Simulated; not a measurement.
# Work function of Pb(111) under O

PBE in the unnamed code; the work function is that of the covered face.

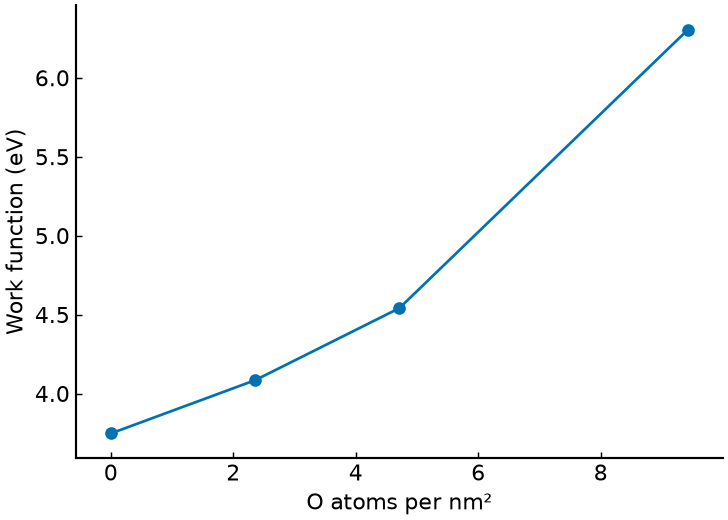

The clean face has 3.75 eV. With O the work function rises to 6.31 eV at 9.4 per nm², the densest layer that was run. O was placed in hcp hollows in every run. Whether layers this dense form on the real surface, or with other sites, isn't tested.

| O per nm² | work function (eV) |
| --- | --- |
| 0.00 | 3.75 |
| 2.36 | 4.09 |
| 4.71 | 4.54 |
| 9.43 | 6.31 |

Values given without a source come from calculations.

Measured cost of this study's runs, whether or not they are used above (unnamed code, PBE, cutoff 420 eV), all on 4 threads of Arm Neoverse V2, shared host:

| run | formula | atoms | k-mesh | wall time |
| --- | --- | --- | --- | --- |
| relaxation of atoms | Pb | 4 | 10×10×1 | 6.5 s |
| relaxation of atoms and DOS | Pb16O | 17 | 5×5×1 | 2.4 min |
| relaxation of atoms and DOS | Pb8O | 18 | 5×5×1 | 4.7 min |
| relaxation of atoms | Pb4O | 5 | 10×10×1 | 25 s |
